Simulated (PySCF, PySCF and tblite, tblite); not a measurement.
# C₄H₅NSe: a path driven as rotation about a bond, and NMR exchange, part 2 of 2

PySCF and tblite. Atoms count from 0. The steps go on from the part before.

### Step 12. Single-point energy: PBE0/pcSseg-1

The job: settings as JSON, then the geometry in Å.

```
{"job": {"kind": "sp", "xc": "PBE0", "basis": "pcSseg-1", "pop": false}, "charge": 0, "multiplicity": 1}
C      2.724997    -0.324483    -0.882869
C      1.711261     0.136364    -0.390241
C      0.487299     0.629980     0.140501
Se     0.493653     1.733625     1.523787
N     -0.714242     0.214588    -0.484255
C     -0.827277     0.588238    -1.885070
H      3.638213    -0.714611    -1.293989
H     -0.812926    -0.794734    -0.373957
H     -0.014033     0.204018    -2.532174
H     -0.837331     1.685499    -1.964143
H     -1.787459     0.219135    -2.272074
```

Output:

```text
coarse grid: 45536 points
cycle   1  E = -2610.7502764726  dE = -2.215e-01  |g| = 7.446e-01  |ddm| = 3.488e+00
cycle   2  E = -2610.7033316865  dE =  4.694e-02  |g| = 6.681e-01  |ddm| = 1.135e+00
cycle   3  E = -2610.7582078410  dE = -5.488e-02  |g| = 4.155e-01  |ddm| = 9.646e-01
cycle   4  E = -2610.8027738184  dE = -4.457e-02  |g| = 1.015e-01  |ddm| = 4.881e-01
cycle   5  E = -2610.8048794858  dE = -2.106e-03  |g| = 3.439e-02  |ddm| = 1.115e-01
cycle   6  E = -2610.8051089506  dE = -2.295e-04  |g| = 1.239e-02  |ddm| = 3.182e-02
cycle   7  E = -2610.8051508925  dE = -4.194e-05  |g| = 3.508e-03  |ddm| = 1.822e-02
cycle   8  E = -2610.8051547287  dE = -3.836e-06  |g| = 6.925e-04  |ddm| = 4.766e-03
final grid: 95760 points
cycle   9  E = -2610.8051437813  dE =  2.692e-07  |g| = 1.211e-03  |ddm| = 2.880e-03
cycle  10  E = -2610.8051424740  dE =  1.307e-06  |g| = 2.427e-03  |ddm| = 4.264e-03
cycle  11  E = -2610.8051441819  dE = -1.708e-06  |g| = 3.271e-04  |ddm| = 2.927e-03
cycle  12  E = -2610.8051442075  dE = -2.563e-08  |g| = 4.200e-05  |ddm| = 3.479e-04
cycle  13  E = -2610.8051442079  dE = -4.025e-10  |g| = 1.487e-05  |ddm| = 4.064e-05
converged SCF energy = -2610.8051442079
```

Run time: 8.3 s. Hardware: 1 thread of Intel Xeon Platinum 8375C at 2.90GHz, shared host; peak memory 0.6 GiB.

Key values: HOMO -6.26 eV, LUMO -3.04 eV; dipole 3.09 D.

### Step 13. Barriers, rates and exchange

The job: settings as JSON, then the geometry in Å.

```
{"job": {"smiles": "C#CC(=[Se])NC", "charge": 0, "mult": 1, "motion": "rotation", "what": "amide", "atoms": [2, 4], "drives": [{"terms": [["t", [1, 2, 4, 5], 0.25], ["t", [1, 2, 4, 7], 0.25], ["t", [3, 2, 4, 5], 0.25], ["t", [3, 2, 4, 7], 0.25]], "by": 180, "n": 12}], "flip": [2, 4], "study": "path", "level": {"kind": "nmr", "xc": "PBE0", "basis": "pcSseg-1"}, "fields": [60, 200, 600], "first": 1, "seed": 649, "refine": {"xc": "PBE0", "basis": "def2-SVP"}, "kind": "path"}, "charge": 0, "multiplicity": 1}
C      2.312240    -0.652965    -0.582268
C      1.398980     0.079546    -0.302871
C      0.414174     1.028460     0.022624
Se     0.878449     2.765710     0.187914
N     -0.846413     0.631210     0.204194
C     -1.340468    -0.714862     0.101070
H      3.103211    -1.298071    -0.826930
H     -1.511521     1.357324     0.436601
H     -1.778667    -1.032278     1.050214
H     -0.518135    -1.381570    -0.152622
H     -2.106426    -0.779833    -0.675334
```

Output:

```text
stationary points (kcal/mol above the start)
  n  kind          group   xTB      DFT    lowest mode
  0  minimum      Cs       0.00     0.00      71.4
  1  saddle       C1      19.34    22.30    -231.3
  2  saddle       C1      19.58    23.15    -191.1
  3  minimum      C1       0.91    -1.71      46.5

GFN2-xTB energies: T/K, barrier G, reaction G (kcal/mol), k forward, k back (1/s)
 150.00    18.98     0.71   2.03e-15   1.09e-14
 200.00    19.09     0.70   1.81e-08    5.3e-08
 250.00    19.22     0.70   0.000275   0.000557
 298.15    19.35     0.69       0.14      0.224
 350.00    19.50     0.68       17.1       22.7
 400.00    19.66     0.67        545        633
 500.00    19.98     0.65   7.07e+04    6.8e+04

PBE0-D3(BJ)/def2-SVP energies: T/K, barrier G, reaction G (kcal/mol), k forward, k back (1/s)
 150.00    22.90    -1.60   2.99e-21   7.06e-24
 200.00    23.01    -1.60   7.12e-13   6.34e-15
 250.00    23.13    -1.61   7.88e-08   1.55e-09
 298.15    23.26    -1.62   0.000146   4.78e-06
 350.00    23.42    -1.62     0.0486    0.00235
 400.00    23.57    -1.63       3.19      0.204
 500.00    23.90    -1.65   1.14e+03        108

PBE0/pcSseg-1 + D3(BJ) energies: T/K, barrier G, reaction G (kcal/mol), k forward, k back (1/s)
 150.00    21.95    -1.91   7.06e-20   5.82e-23
 200.00    22.05    -1.91   7.46e-12   3.02e-14
 250.00    22.18    -1.92   5.08e-07   5.31e-09
 298.15    22.31    -1.93   0.000691   1.33e-05
 350.00    22.46    -1.94      0.181    0.00557
 400.00    22.62    -1.95         10      0.432
 500.00    22.94    -1.97   2.84e+03        196
```

Barriers by level (kcal/mol; entropies in cal/(mol K)). Zero-point and thermal terms come from xTB in every row. ΔG‡ leaves symmetry out; the rate counts equivalent paths (a factor of 2) and all 2 saddles; effective ΔG‡, where given, is the barrier that would give that rate by Eyring's equation alone:

| level | ΔE‡ | with zero-point | ΔH‡ | ΔS‡ | ΔG‡ (298 K) | ΔE of reaction | k at 298 K (1/s) | effective ΔG‡ |
| --- | --- | --- | --- | --- | --- | --- | --- | --- |
| GFN2-xTB | 19.35 | 18.79 | 18.26 | -3.6 | 19.35 | 0.91 | 0.14 | 18.62 |
| PBE0-D3(BJ)/def2-SVP | 23.26 | 22.70 | 22.18 | -3.6 | 23.26 | -1.39 | 0.00015 | 22.69 |
| PBE0/pcSseg-1 + D3(BJ) | 22.31 | 21.75 | 21.22 | -3.6 | 22.31 | -1.71 | 0.00069 | 21.76 |

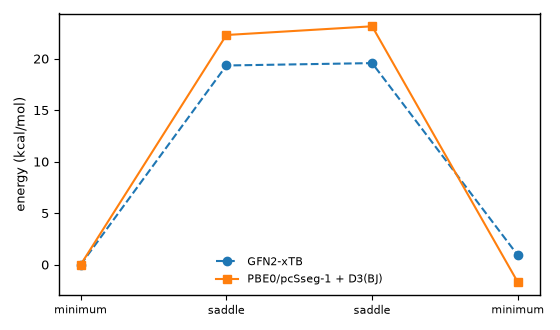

The xTB stationary points, at both levels.

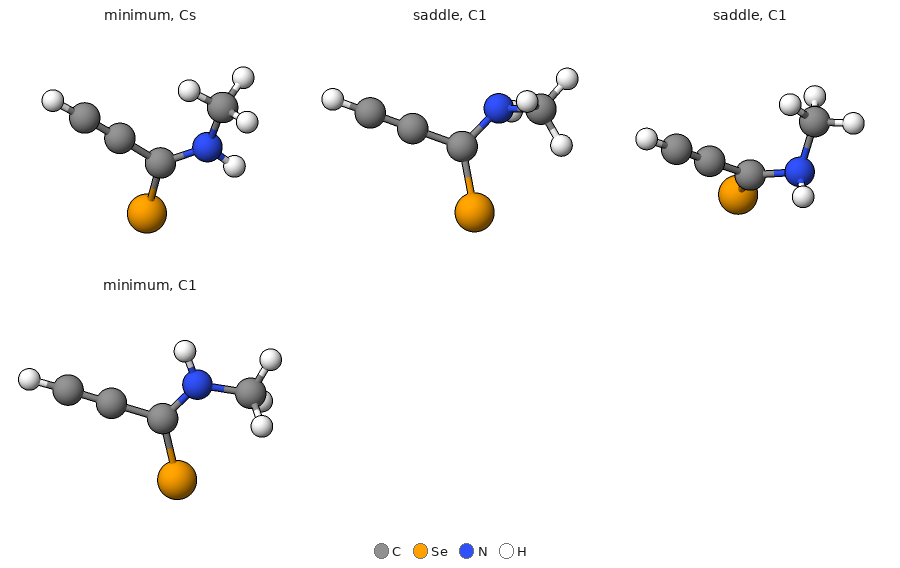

The stationary points in order.

Sites that the driver pairs across this motion, and where their lines would merge (no couplings; faster rotations, inversion at nitrogen or exchange between molecules can average them sooner):

| nucleus | sites: shielding (ppm) | proton frequency (MHz) | spread (Hz) | coalescence (K) | lines at 298 K |
| --- | --- | --- | --- | --- | --- |
| 77Se | Se3: 651; Se3 (end): 626 | 600 | 2855 | not given | – |
| 13C | C0: 82.8; C0 (end): 96.7 | 600 | 2102 | not given | – |
| 13C | C1: 107.0; C1 (end): 101.8 | 600 | 785 | not given | – |
| 15N | N4: 98.4; N4 (end): 90.7 | 600 | 473 | not given | – |
| 1H | H6: 27.00; H6 (end): 27.73 | 600 | 442 | not given | – |
| 1H | H7: 24.14; H7 (end): 24.48 | 600 | 203 | not given | – |
| 13C | C2: -17.0; C2 (end): -15.9 | 600 | 169 | not given | – |
| 1H | H8, H9, H10: 27.96; H8, H9, H10 (end): 28.00 | 600 | 23 | not given | – |

A dash: the driver gave no coalescence for this row (it judged the minor form too scarce).

Rows that set an atom against itself at the end compare its shielding in the two forms.

### Step 14. What came out

This closing draws on all 2 parts.

| quantity | value |
| --- | --- |
| barrier (PBE0/pcSseg-1 + D3(BJ)) | ΔE‡ 22.3, ΔG‡(298 K) 22.3 kcal/mol |
| barrier (GFN2-xTB) | ΔE‡ 19.4 kcal/mol |
| rate at 298 K | 0.00069 s⁻¹ |
| end of the path | -1.7 kcal/mol from the start |

What this shows: DFT puts the top 22.3 kcal/mol above the start (xTB: 19.4); the rate from the DFT barrier is 0.00069 s⁻¹ at 298 K. An error of 1.4 kcal/mol changes that rate tenfold.
